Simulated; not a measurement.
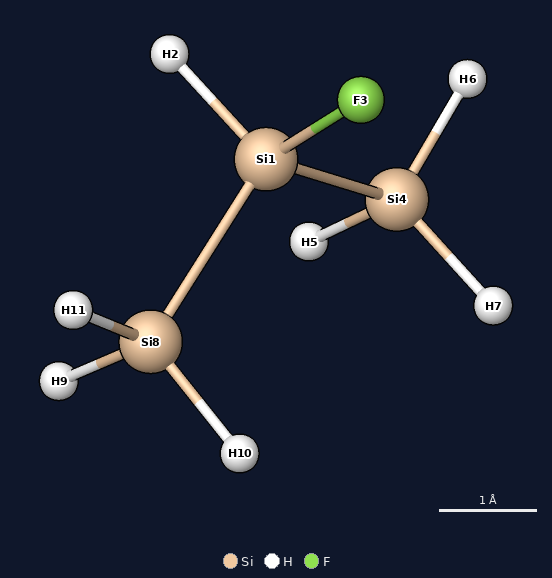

*The input geometry (ball-and-stick view, seen at a tilt; atoms are numbered from 1 in the order of the input).*

Bond lengths as drawn: F–Si 1.74 Å, H–Si 1.51 to 1.52 Å and Si–Si 2.37 Å.

## Run report: Si3H7F, molecular dynamics (part 1 of 6)

- system: Si3H7F
- method: RKS PBE-D4/6-31G

It belongs to a series of runs on one base structure; here: dynamics from the start. Figures and captions count atoms from 1; the log counts them from 0 in places.

**Output**
```
Engine: dft, x86_64-unknown-linux-gnu
Functional definition: PBE
  parameter kappa = 0.804
  parameter beta = 0.06672455060314922
  exchange = pbe_x(kappa = kappa, mu = beta*pi^2/3)
  correlation = pbe_c(beta = beta)
772 factors; integrals over basis functions are off by at most 1.8e-4 eV
mean field evaluation 1: about -26443.4566 eV, gradient 3.2e1 eV
mean field evaluation 2: about -26434.0493 eV, gradient 8.3e1 eV
mean field evaluation 4: about -26445.3513 eV, gradient 2.7e0 eV
mean field evaluation 8: about -26445.3695 eV, gradient 4.5e-2 eV
mean field -26445.36946251 eV, -971.8494024318 hartree, gradient 4.1e-5 eV, S^2 0.000000; 0 other end points of the search recorded, 0 dependent functions left out
the calculation of the forces begins
reference -26445.36950844 eV, -971.8494041198 hartree; 29, 29 occupied and 33, 33 virtual orbitals, 772 factors
md step     0: t =     0.00 fs  T =  1000.0 K  F+E_penalty+E_count = -26445.61138635 eV  E_kin = 1.163340 eV  conserved = -26444.44804636 eV  (23 SCF iters)
these checks for a lower state are left out or cut short: starts, cluster_reference, orbital_swaps, neighbouring_geometries, increment
772 factors; integrals over basis functions are off by at most 1.8e-4 eV
mean field evaluation 16: about -26445.3671 eV, gradient 3.4e-1 eV
mean field -26445.36767337 eV, -971.8493366822 hartree, gradient 1.8e-5 eV, S^2 0.000000; 0 other end points of the search recorded, 0 dependent functions left out
the calculation of the forces begins
reference -26445.36771926 eV, -971.8493383686 hartree; 29, 29 occupied and 33, 33 virtual orbitals, 772 factors
md step     1: t =     0.25 fs  T =   998.4 K  F+E_penalty+E_count = -26445.60948602 eV  E_kin = 1.161441 eV  conserved = -26444.44804524 eV  (20 SCF iters)
[... from here on the SCF iterations and repeated set-up lines of each step are left out, up to the last step ...]
md step     2: t =     0.50 fs  T =   993.6 K  F+E_penalty+E_count = -26445.60389762 eV  E_kin = 1.155852 eV  conserved = -26444.44804533 eV  (20 SCF iters)
md step     3: t =     0.75 fs  T =   985.7 K  F+E_penalty+E_count = -26445.59473906 eV  E_kin = 1.146692 eV  conserved = -26444.44804666 eV  (20 SCF iters)
md step     4: t =     1.00 fs  T =   974.9 K  F+E_penalty+E_count = -26445.58222257 eV  E_kin = 1.134177 eV  conserved = -26444.44804556 eV  (20 SCF iters)
md step     5: t =     1.25 fs  T =   961.5 K  F+E_penalty+E_count = -26445.56665276 eV  E_kin = 1.118607 eV  conserved = -26444.44804533 eV  (20 SCF iters)
md step     6: t =     1.50 fs  T =   945.9 K  F+E_penalty+E_count = -26445.54841854 eV  E_kin = 1.100372 eV  conserved = -26444.44804655 eV  (21 SCF iters)
md step     7: t =     1.75 fs  T =   928.3 K  F+E_penalty+E_count = -26445.52798142 eV  E_kin = 1.079936 eV  conserved = -26444.44804582 eV  (20 SCF iters)
md step     8: t =     2.00 fs  T =   909.3 K  F+E_penalty+E_count = -26445.50585749 eV  E_kin = 1.057812 eV  conserved = -26444.44804576 eV  (20 SCF iters)
md step     9: t =     2.25 fs  T =   889.3 K  F+E_penalty+E_count = -26445.48259518 eV  E_kin = 1.034548 eV  conserved = -26444.44804675 eV  (21 SCF iters)
md step    10: t =     2.50 fs  T =   868.8 K  F+E_penalty+E_count = -26445.45874877 eV  E_kin = 1.010703 eV  conserved = -26444.44804622 eV  (20 SCF iters)
md step    11: t =     2.75 fs  T =   848.3 K  F+E_penalty+E_count = -26445.43485077 eV  E_kin = 0.986805 eV  conserved = -26444.44804606 eV  (20 SCF iters)
md step    12: t =     3.00 fs  T =   828.1 K  F+E_penalty+E_count = -26445.41138322 eV  E_kin = 0.963337 eV  conserved = -26444.44804657 eV  (21 SCF iters)
md step    13: t =     3.25 fs  T =   808.6 K  F+E_penalty+E_count = -26445.38875076 eV  E_kin = 0.940704 eV  conserved = -26444.44804647 eV  (20 SCF iters)
md step    14: t =     3.50 fs  T =   790.2 K  F+E_penalty+E_count = -26445.36725958 eV  E_kin = 0.919213 eV  conserved = -26444.44804635 eV  (20 SCF iters)
md step    15: t =     3.75 fs  T =   772.8 K  F+E_penalty+E_count = -26445.34710268 eV  E_kin = 0.899056 eV  conserved = -26444.44804633 eV  (20 SCF iters)
md step    16: t =     4.00 fs  T =   756.7 K  F+E_penalty+E_count = -26445.32835133 eV  E_kin = 0.880305 eV  conserved = -26444.44804654 eV  (20 SCF iters)
md step    17: t =     4.25 fs  T =   741.8 K  F+E_penalty+E_count = -26445.31095779 eV  E_kin = 0.862911 eV  conserved = -26444.44804649 eV  (20 SCF iters)
md step    18: t =     4.50 fs  T =   727.8 K  F+E_penalty+E_count = -26445.29476569 eV  E_kin = 0.846720 eV  conserved = -26444.44804591 eV  (20 SCF iters)
md step    19: t =     4.75 fs  T =   714.7 K  F+E_penalty+E_count = -26445.27952704 eV  E_kin = 0.831480 eV  conserved = -26444.44804695 eV  (21 SCF iters)
md step    20: t =     5.00 fs  T =   702.2 K  F+E_penalty+E_count = -26445.26492481 eV  E_kin = 0.816878 eV  conserved = -26444.44804702 eV  (20 SCF iters)
md step    21: t =     5.25 fs  T =   689.9 K  F+E_penalty+E_count = -26445.25060286 eV  E_kin = 0.802557 eV  conserved = -26444.44804608 eV  (21 SCF iters)
md step    22: t =     5.50 fs  T =   677.5 K  F+E_penalty+E_count = -26445.23619071 eV  E_kin = 0.788144 eV  conserved = -26444.44804667 eV  (24 SCF iters)
md step    23: t =     5.75 fs  T =   664.7 K  F+E_penalty+E_count = -26445.22133347 eV  E_kin = 0.773287 eV  conserved = -26444.44804697 eV  (22 SCF iters)
md step    24: t =     6.00 fs  T =   651.3 K  F+E_penalty+E_count = -26445.20571333 eV  E_kin = 0.757667 eV  conserved = -26444.44804626 eV  (22 SCF iters)
md step    25: t =     6.25 fs  T =   637.0 K  F+E_penalty+E_count = -26445.18906784 eV  E_kin = 0.741021 eV  conserved = -26444.44804703 eV  (22 SCF iters)
md step    26: t =     6.50 fs  T =   621.6 K  F+E_penalty+E_count = -26445.17120829 eV  E_kin = 0.723161 eV  conserved = -26444.44804733 eV  (22 SCF iters)
md step    27: t =     6.75 fs  T =   605.1 K  F+E_penalty+E_count = -26445.15202331 eV  E_kin = 0.703977 eV  conserved = -26444.44804591 eV  (22 SCF iters)
md step    28: t =     7.00 fs  T =   587.5 K  F+E_penalty+E_count = -26445.13148365 eV  E_kin = 0.683437 eV  conserved = -26444.44804702 eV  (22 SCF iters)
md step    29: t =     7.25 fs  T =   568.7 K  F+E_penalty+E_count = -26445.10964049 eV  E_kin = 0.661593 eV  conserved = -26444.44804724 eV  (22 SCF iters)
md step    30: t =     7.50 fs  T =   548.9 K  F+E_penalty+E_count = -26445.08661885 eV  E_kin = 0.638573 eV  conserved = -26444.44804573 eV  (22 SCF iters)
md step    31: t =     7.75 fs  T =   528.3 K  F+E_penalty+E_count = -26445.06260853 eV  E_kin = 0.614562 eV  conserved = -26444.44804644 eV  (22 SCF iters)
md step    32: t =     8.00 fs  T =   507.0 K  F+E_penalty+E_count = -26445.03785511 eV  E_kin = 0.589808 eV  conserved = -26444.44804663 eV  (22 SCF iters)
md step    33: t =     8.25 fs  T =   485.3 K  F+E_penalty+E_count = -26445.01264492 eV  E_kin = 0.564600 eV  conserved = -26444.44804524 eV  (21 SCF iters)
md step    34: t =     8.50 fs  T =   463.5 K  F+E_penalty+E_count = -26444.98729412 eV  E_kin = 0.539248 eV  conserved = -26444.44804595 eV  (21 SCF iters)
md step    35: t =     8.75 fs  T =   441.9 K  F+E_penalty+E_count = -26444.96213748 eV  E_kin = 0.514091 eV  conserved = -26444.44804623 eV  (20 SCF iters)
md step    36: t =     9.00 fs  T =   420.7 K  F+E_penalty+E_count = -26444.93751408 eV  E_kin = 0.489469 eV  conserved = -26444.44804520 eV  (21 SCF iters)
md step    37: t =     9.25 fs  T =   400.3 K  F+E_penalty+E_count = -26444.91375902 eV  E_kin = 0.465713 eV  conserved = -26444.44804623 eV  (21 SCF iters)
md step    38: t =     9.50 fs  T =   380.9 K  F+E_penalty+E_count = -26444.89119263 eV  E_kin = 0.443147 eV  conserved = -26444.44804604 eV  (21 SCF iters)
md step    39: t =     9.75 fs  T =   362.8 K  F+E_penalty+E_count = -26444.87011463 eV  E_kin = 0.422069 eV  conserved = -26444.44804518 eV  (21 SCF iters)
md step    40: t =    10.00 fs  T =   346.2 K  F+E_penalty+E_count = -26444.85079545 eV  E_kin = 0.402749 eV  conserved = -26444.44804608 eV  (21 SCF iters)
md step    41: t =    10.25 fs  T =   331.3 K  F+E_penalty+E_count = -26444.83347139 eV  E_kin = 0.385425 eV  conserved = -26444.44804640 eV  (21 SCF iters)
md step    42: t =    10.50 fs  T =   318.3 K  F+E_penalty+E_count = -26444.81834091 eV  E_kin = 0.370295 eV  conserved = -26444.44804576 eV  (21 SCF iters)
md step    43: t =    10.75 fs  T =   307.3 K  F+E_penalty+E_count = -26444.80556316 eV  E_kin = 0.357517 eV  conserved = -26444.44804625 eV  (20 SCF iters)
md step    44: t =    11.00 fs  T =   298.5 K  F+E_penalty+E_count = -26444.79525330 eV  E_kin = 0.347207 eV  conserved = -26444.44804642 eV  (21 SCF iters)
md step    45: t =    11.25 fs  T =   291.8 K  F+E_penalty+E_count = -26444.78748303 eV  E_kin = 0.339437 eV  conserved = -26444.44804634 eV  (24 SCF iters)
md step    46: t =    11.50 fs  T =   287.3 K  F+E_penalty+E_count = -26444.78228077 eV  E_kin = 0.334234 eV  conserved = -26444.44804665 eV  (21 SCF iters)
md step    47: t =    11.75 fs  T =   285.0 K  F+E_penalty+E_count = -26444.77962933 eV  E_kin = 0.331583 eV  conserved = -26444.44804660 eV  (21 SCF iters)
md step    48: t =    12.00 fs  T =   284.9 K  F+E_penalty+E_count = -26444.77946924 eV  E_kin = 0.331422 eV  conserved = -26444.44804678 eV  (21 SCF iters)
md step    49: t =    12.25 fs  T =   286.8 K  F+E_penalty+E_count = -26444.78169895 eV  E_kin = 0.333653 eV  conserved = -26444.44804621 eV  (21 SCF iters)
md step    50: t =    12.50 fs  T =   290.7 K  F+E_penalty+E_count = -26444.78617604 eV  E_kin = 0.338130 eV  conserved = -26444.44804596 eV  (21 SCF iters)
md step    51: t =    12.75 fs  T =   296.3 K  F+E_penalty+E_count = -26444.79271968 eV  E_kin = 0.344673 eV  conserved = -26444.44804647 eV  (21 SCF iters)
md step    52: t =    13.00 fs  T =   303.5 K  F+E_penalty+E_count = -26444.80111412 eV  E_kin = 0.353068 eV  conserved = -26444.44804576 eV  (21 SCF iters)
md step    53: t =    13.25 fs  T =   312.1 K  F+E_penalty+E_count = -26444.81111028 eV  E_kin = 0.363065 eV  conserved = -26444.44804548 eV  (21 SCF iters)
md step    54: t =    13.50 fs  T =   321.8 K  F+E_penalty+E_count = -26444.82243169 eV  E_kin = 0.374385 eV  conserved = -26444.44804654 eV  (21 SCF iters)
md step    55: t =    13.75 fs  T =   332.4 K  F+E_penalty+E_count = -26444.83477846 eV  E_kin = 0.386733 eV  conserved = -26444.44804545 eV  (21 SCF iters)
md step    56: t =    14.00 fs  T =   343.7 K  F+E_penalty+E_count = -26444.84783304 eV  E_kin = 0.399788 eV  conserved = -26444.44804549 eV  (21 SCF iters)
md step    57: t =    14.25 fs  T =   355.2 K  F+E_penalty+E_count = -26444.86126636 eV  E_kin = 0.413219 eV  conserved = -26444.44804708 eV  (21 SCF iters)
md step    58: t =    14.50 fs  T =   366.8 K  F+E_penalty+E_count = -26444.87474572 eV  E_kin = 0.426700 eV  conserved = -26444.44804578 eV  (21 SCF iters)
md step    59: t =    14.75 fs  T =   378.1 K  F+E_penalty+E_count = -26444.88794363 eV  E_kin = 0.439898 eV  conserved = -26444.44804600 eV  (21 SCF iters)
md step    60: t =    15.00 fs  T =   389.0 K  F+E_penalty+E_count = -26444.90054448 eV  E_kin = 0.452497 eV  conserved = -26444.44804753 eV  (21 SCF iters)
md step    61: t =    15.25 fs  T =   399.0 K  F+E_penalty+E_count = -26444.91225707 eV  E_kin = 0.464211 eV  conserved = -26444.44804614 eV  (22 SCF iters)
md step    62: t =    15.50 fs  T =   408.1 K  F+E_penalty+E_count = -26444.92282245 eV  E_kin = 0.474776 eV  conserved = -26444.44804598 eV  (22 SCF iters)
md step    63: t =    15.75 fs  T =   416.0 K  F+E_penalty+E_count = -26444.93202448 eV  E_kin = 0.483977 eV  conserved = -26444.44804771 eV  (22 SCF iters)
md step    64: t =    16.00 fs  T =   422.6 K  F+E_penalty+E_count = -26444.93969933 eV  E_kin = 0.491653 eV  conserved = -26444.44804632 eV  (22 SCF iters)
md step    65: t =    16.25 fs  T =   427.8 K  F+E_penalty+E_count = -26444.94574394 eV  E_kin = 0.497698 eV  conserved = -26444.44804604 eV  (22 SCF iters)
md step    66: t =    16.50 fs  T =   431.6 K  F+E_penalty+E_count = -26444.95012348 eV  E_kin = 0.502076 eV  conserved = -26444.44804767 eV  (22 SCF iters)
md step    67: t =    16.75 fs  T =   433.9 K  F+E_penalty+E_count = -26444.95287549 eV  E_kin = 0.504829 eV  conserved = -26444.44804633 eV  (22 SCF iters)
md step    68: t =    17.00 fs  T =   435.0 K  F+E_penalty+E_count = -26444.95411172 eV  E_kin = 0.506066 eV  conserved = -26444.44804600 eV  (24 SCF iters)
md step    69: t =    17.25 fs  T =   434.9 K  F+E_penalty+E_count = -26444.95401689 eV  E_kin = 0.505969 eV  conserved = -26444.44804750 eV  (22 SCF iters)
md step    70: t =    17.50 fs  T =   433.9 K  F+E_penalty+E_count = -26444.95284139 eV  E_kin = 0.504795 eV  conserved = -26444.44804655 eV  (22 SCF iters)
md step    71: t =    17.75 fs  T =   432.2 K  F+E_penalty+E_count = -26444.95089068 eV  E_kin = 0.502844 eV  conserved = -26444.44804641 eV  (22 SCF iters)
md step    72: t =    18.00 fs  T =   430.2 K  F+E_penalty+E_count = -26444.94851115 eV  E_kin = 0.500463 eV  conserved = -26444.44804784 eV  (22 SCF iters)
md step    73: t =    18.25 fs  T =   428.1 K  F+E_penalty+E_count = -26444.94606867 eV  E_kin = 0.498022 eV  conserved = -26444.44804697 eV  (22 SCF iters)
md step    74: t =    18.50 fs  T =   426.3 K  F+E_penalty+E_count = -26444.94392829 eV  E_kin = 0.495881 eV  conserved = -26444.44804689 eV  (22 SCF iters)
md step    75: t =    18.75 fs  T =   425.0 K  F+E_penalty+E_count = -26444.94242923 eV  E_kin = 0.494382 eV  conserved = -26444.44804768 eV  (21 SCF iters)
md step    76: t =    19.00 fs  T =   424.5 K  F+E_penalty+E_count = -26444.94186050 eV  E_kin = 0.493814 eV  conserved = -26444.44804696 eV  (21 SCF iters)
md step    77: t =    19.25 fs  T =   425.0 K  F+E_penalty+E_count = -26444.94244097 eV  E_kin = 0.494394 eV  conserved = -26444.44804662 eV  (21 SCF iters)
md step    78: t =    19.50 fs  T =   426.6 K  F+E_penalty+E_count = -26444.94430178 eV  E_kin = 0.496255 eV  conserved = -26444.44804698 eV  (21 SCF iters)
md step    79: t =    19.75 fs  T =   429.3 K  F+E_penalty+E_count = -26444.94747362 eV  E_kin = 0.499427 eV  conserved = -26444.44804690 eV  (21 SCF iters)
md step    80: t =    20.00 fs  T =   433.1 K  F+E_penalty+E_count = -26444.95188532 eV  E_kin = 0.503838 eV  conserved = -26444.44804687 eV  (21 SCF iters)
md step    81: t =    20.25 fs  T =   437.8 K  F+E_penalty+E_count = -26444.95736689 eV  E_kin = 0.509320 eV  conserved = -26444.44804663 eV  (21 SCF iters)
md step    82: t =    20.50 fs  T =   443.2 K  F+E_penalty+E_count = -26444.96366054 eV  E_kin = 0.515614 eV  conserved = -26444.44804691 eV  (21 SCF iters)
md step    83: t =    20.75 fs  T =   449.0 K  F+E_penalty+E_count = -26444.97043975 eV  E_kin = 0.522393 eV  conserved = -26444.44804698 eV  (21 SCF iters)
md step    84: t =    21.00 fs  T =   455.0 K  F+E_penalty+E_count = -26444.97733021 eV  E_kin = 0.529284 eV  conserved = -26444.44804586 eV  (22 SCF iters)
md step    85: t =    21.25 fs  T =   460.6 K  F+E_penalty+E_count = -26444.98393689 eV  E_kin = 0.535890 eV  conserved = -26444.44804654 eV  (22 SCF iters)
md step    86: t =    21.50 fs  T =   465.7 K  F+E_penalty+E_count = -26444.98986723 eV  E_kin = 0.541821 eV  conserved = -26444.44804639 eV  (22 SCF iters)
md step    87: t =    21.75 fs  T =   470.0 K  F+E_penalty+E_count = -26444.99475692 eV  E_kin = 0.546712 eV  conserved = -26444.44804529 eV  (21 SCF iters)
md step    88: t =    22.00 fs  T =   473.0 K  F+E_penalty+E_count = -26444.99828877 eV  E_kin = 0.550242 eV  conserved = -26444.44804631 eV  (22 SCF iters)
md step    89: t =    22.25 fs  T =   474.6 K  F+E_penalty+E_count = -26445.00020986 eV  E_kin = 0.552164 eV  conserved = -26444.44804633 eV  (22 SCF iters)
md step    90: t =    22.50 fs  T =   474.8 K  F+E_penalty+E_count = -26445.00034222 eV  E_kin = 0.552297 eV  conserved = -26444.44804499 eV  (22 SCF iters)
md step    91: t =    22.75 fs  T =   473.2 K  F+E_penalty+E_count = -26444.99858833 eV  E_kin = 0.550542 eV  conserved = -26444.44804619 eV  (24 SCF iters)
md step    92: t =    23.00 fs  T =   470.1 K  F+E_penalty+E_count = -26444.99493229 eV  E_kin = 0.546886 eV  conserved = -26444.44804612 eV  (22 SCF iters)
md step    93: t =    23.25 fs  T =   465.4 K  F+E_penalty+E_count = -26444.98943681 eV  E_kin = 0.541392 eV  conserved = -26444.44804482 eV  (22 SCF iters)
md step    94: t =    23.50 fs  T =   459.2 K  F+E_penalty+E_count = -26444.98223516 eV  E_kin = 0.534189 eV  conserved = -26444.44804607 eV  (22 SCF iters)
md step    95: t =    23.75 fs  T =   451.7 K  F+E_penalty+E_count = -26444.97352341 eV  E_kin = 0.525477 eV  conserved = -26444.44804611 eV  (22 SCF iters)
md step    96: t =    24.00 fs  T =   443.1 K  F+E_penalty+E_count = -26444.96354827 eV  E_kin = 0.515504 eV  conserved = -26444.44804470 eV  (21 SCF iters)
md step    97: t =    24.25 fs  T =   433.7 K  F+E_penalty+E_count = -26444.95259564 eV  E_kin = 0.504550 eV  conserved = -26444.44804594 eV  (21 SCF iters)
md step    98: t =    24.50 fs  T =   423.7 K  F+E_penalty+E_count = -26444.94097797 eV  E_kin = 0.492932 eV  conserved = -26444.44804569 eV  (22 SCF iters)
md step    99: t =    24.75 fs  T =   413.4 K  F+E_penalty+E_count = -26444.92902394 eV  E_kin = 0.480979 eV  conserved = -26444.44804458 eV  (21 SCF iters)
md step   100: t =    25.00 fs  T =   403.2 K  F+E_penalty+E_count = -26444.91706476 eV  E_kin = 0.469019 eV  conserved = -26444.44804552 eV  (21 SCF iters)
md step   101: t =    25.25 fs  T =   393.2 K  F+E_penalty+E_count = -26444.90542732 eV  E_kin = 0.457382 eV  conserved = -26444.44804570 eV  (21 SCF iters)
md step   102: t =    25.50 fs  T =   383.7 K  F+E_penalty+E_count = -26444.89442279 eV  E_kin = 0.446378 eV  conserved = -26444.44804454 eV  (21 SCF iters)
md step   103: t =    25.75 fs  T =   375.0 K  F+E_penalty+E_count = -26444.88434176 eV  E_kin = 0.436296 eV  conserved = -26444.44804560 eV  (21 SCF iters)
md step   104: t =    26.00 fs  T =   367.4 K  F+E_penalty+E_count = -26444.87544548 eV  E_kin = 0.427400 eV  conserved = -26444.44804525 eV  (21 SCF iters)
md step   105: t =    26.25 fs  T =   361.0 K  F+E_penalty+E_count = -26444.86796503 eV  E_kin = 0.419920 eV  conserved = -26444.44804493 eV  (21 SCF iters)
md step   106: t =    26.50 fs  T =   355.9 K  F+E_penalty+E_count = -26444.86209342 eV  E_kin = 0.414047 eV  conserved = -26444.44804601 eV  (21 SCF iters)
md step   107: t =    26.75 fs  T =   352.4 K  F+E_penalty+E_count = -26444.85798557 eV  E_kin = 0.409939 eV  conserved = -26444.44804622 eV  (21 SCF iters)
md step   108: t =    27.00 fs  T =   350.5 K  F+E_penalty+E_count = -26444.85575713 eV  E_kin = 0.407711 eV  conserved = -26444.44804584 eV  (21 SCF iters)
md step   109: t =    27.25 fs  T =   350.2 K  F+E_penalty+E_count = -26444.85548359 eV  E_kin = 0.407437 eV  conserved = -26444.44804628 eV  (21 SCF iters)
md step   110: t =    27.50 fs  T =   351.7 K  F+E_penalty+E_count = -26444.85719939 eV  E_kin = 0.409153 eV  conserved = -26444.44804640 eV  (21 SCF iters)
md step   111: t =    27.75 fs  T =   354.9 K  F+E_penalty+E_count = -26444.86089958 eV  E_kin = 0.412853 eV  conserved = -26444.44804630 eV  (20 SCF iters)
md step   112: t =    28.00 fs  T =   359.7 K  F+E_penalty+E_count = -26444.86654119 eV  E_kin = 0.418495 eV  conserved = -26444.44804607 eV  (20 SCF iters)
md step   113: t =    28.25 fs  T =   366.2 K  F+E_penalty+E_count = -26444.87404446 eV  E_kin = 0.425998 eV  conserved = -26444.44804597 eV  (21 SCF iters)
md step   114: t =    28.50 fs  T =   374.1 K  F+E_penalty+E_count = -26444.88329529 eV  E_kin = 0.435249 eV  conserved = -26444.44804607 eV  (25 SCF iters)
md step   115: t =    28.75 fs  T =   383.5 K  F+E_penalty+E_count = -26444.89414844 eV  E_kin = 0.446103 eV  conserved = -26444.44804551 eV  (21 SCF iters)
md step   116: t =    29.00 fs  T =   394.0 K  F+E_penalty+E_count = -26444.90642994 eV  E_kin = 0.458384 eV  conserved = -26444.44804547 eV  (20 SCF iters)
md step   117: t =    29.25 fs  T =   405.6 K  F+E_penalty+E_count = -26444.91994160 eV  E_kin = 0.471895 eV  conserved = -26444.44804616 eV  (21 SCF iters)
md step   118: t =    29.50 fs  T =   418.1 K  F+E_penalty+E_count = -26444.93446522 eV  E_kin = 0.486420 eV  conserved = -26444.44804567 eV  (22 SCF iters)
md step   119: t =    29.75 fs  T =   431.3 K  F+E_penalty+E_count = -26444.94976694 eV  E_kin = 0.501721 eV  conserved = -26444.44804590 eV  (22 SCF iters)
md step   120: t =    30.00 fs  T =   444.9 K  F+E_penalty+E_count = -26444.96560353 eV  E_kin = 0.517557 eV  conserved = -26444.44804673 eV  (22 SCF iters)
md step   121: t =    30.25 fs  T =   458.8 K  F+E_penalty+E_count = -26444.98172909 eV  E_kin = 0.533683 eV  conserved = -26444.44804573 eV  (22 SCF iters)
md step   122: t =    30.50 fs  T =   472.7 K  F+E_penalty+E_count = -26444.99790089 eV  E_kin = 0.549855 eV  conserved = -26444.44804585 eV  (22 SCF iters)
md step   123: t =    30.75 fs  T =   486.4 K  F+E_penalty+E_count = -26445.01388762 eV  E_kin = 0.565840 eV  conserved = -26444.44804744 eV  (22 SCF iters)
md step   124: t =    31.00 fs  T =   499.8 K  F+E_penalty+E_count = -26445.02947583 eV  E_kin = 0.581429 eV  conserved = -26444.44804637 eV  (22 SCF iters)
md step   125: t =    31.25 fs  T =   512.7 K  F+E_penalty+E_count = -26445.04448002 eV  E_kin = 0.596433 eV  conserved = -26444.44804654 eV  (22 SCF iters)
```

Run time: the PBE-D4/6-31G dynamics run behind this (11 atoms in its input) took 9.6 min of wall time on one thread of AMD EPYC 7B13 (Zen 3), with a peak memory of 0.13 GiB. The command was `dft run input.yaml --threads 1 --pin off --max-ram 2048MiB --backend cpu --events-out ev --progress --plain --runs-dir out`. The host was shared with other jobs. The program was a development build.
